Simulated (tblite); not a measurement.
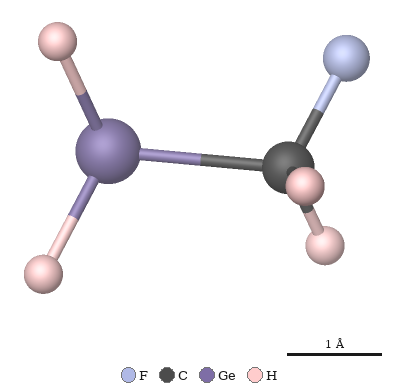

Starting structure of CH4FGe (multiplicity 2). Style: ball-and-stick. Shown face on.

Level of theory: GFN2-xTB geometry optimisation, gas phase in tblite.

```xyz
7

F    -1.4801    0.5841    0.9787
C    -0.8314   -0.0902   -0.0329
Ge    1.0835   -0.1614    0.3855
H    -0.9816    0.4349   -0.9983
H    -1.2251   -1.1298   -0.0856
H     1.8095   -0.9227   -0.7476
H     1.6285    1.2900    0.4731
```

Where does the relaxation end?

Answer. Ge3 moves most after the best rigid fit: 0.14 Å. By element the largest moves are Ge 0.14 Å, H 0.12 Å, F 0.06 Å, C 0.04 Å. Near-neighbour distances that change, for instance: C2–Ge3 1.961 → 2.039 Å, C2–H4 1.109 → 1.094 Å, Ge3–H6 1.546 → 1.562 Å, F1–C2 1.378 → 1.370 Å. Among the angles between lasting bonds that change: H6–Ge3–H7 109.7° → 100.5°, C2–Ge3–H6 108.7° → 101.6°, C2–Ge3–H7 108.7° → 103.5°. After 29 geometry steps the energy has fallen by 15.2 kJ/mol.

Final geometry:

```xyz
7

F    -1.5143    0.5892    0.9320
C    -0.8247   -0.1267   -0.0106
Ge    1.1461   -0.2153    0.5029
H    -0.9039    0.4155   -0.9570
H    -1.3009   -1.1052   -0.0944
H     1.7816   -0.8177   -0.7903
H     1.6194    1.2651    0.3903
```

The end point in the same view:

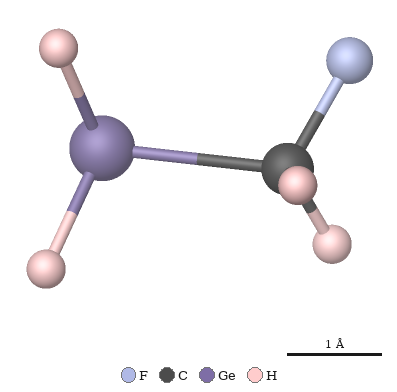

Timing: the GFN2-xTB geometry optimisation behind this (7 atoms in its input) needed 0.06 s (wall time) on one thread of Arm Neoverse V2, with a peak memory of 0.18 GiB. The host was shared, so the time is rough.
